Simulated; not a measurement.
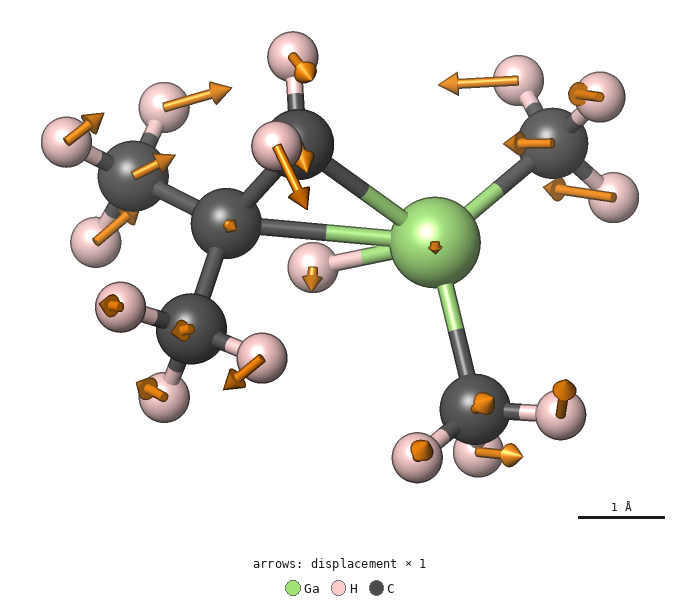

A constrained relaxation of C$_{6}$H$_{15}$Ga. The starting structure is drawn; orange arrows show the displacements, at their true length. The two geometries are superimposed by the best rigid fit.

The picture is a ball-and-stick view, seen at a tilt.

The reaction that was planned forms Ga1–C5, H2–C6 and breaks Ga1–H2 (atoms numbered from 1 in input order).

Theory: RKS PBE0-D4/def2-SVP. Settings: held fixed: the distance between atoms 1 (Ga) and 5 (C), the distance between atoms 2 (H) and 6 (C), the distance between atoms 1 (Ga) and 2 (H), counting from 1; force threshold 0.08 eV/Å; at most 120 steps.

Question: What happened in the run?

Answer: The optimiser took 9 steps. The largest move after the best rigid fit is that of an H atom, 1.09 Å. Largest moves by element: H 1.09 Å, C 0.69 Å, Ga 0.15 Å. Some distances before and after: C–Ga 2.463 → 2.365 Å, C–Ga 2.035 → 1.971 Å, C–C 1.493 → 1.455 Å, C–H 1.090 → 1.100 Å. Bond angles that change, for instance: Ga–C–C 135.5° → 116.9°, C–Ga–C 130.9° → 113.1°, C–Ga–C 126.6° → 111.5°.

The PBE0-D4/def2-SVP run behind this (22 atoms in its input) took 69 s of wall time on one NVIDIA H100 GPU, with 4 threads (processor not recorded). The GPU was shared, and the program was a development build.
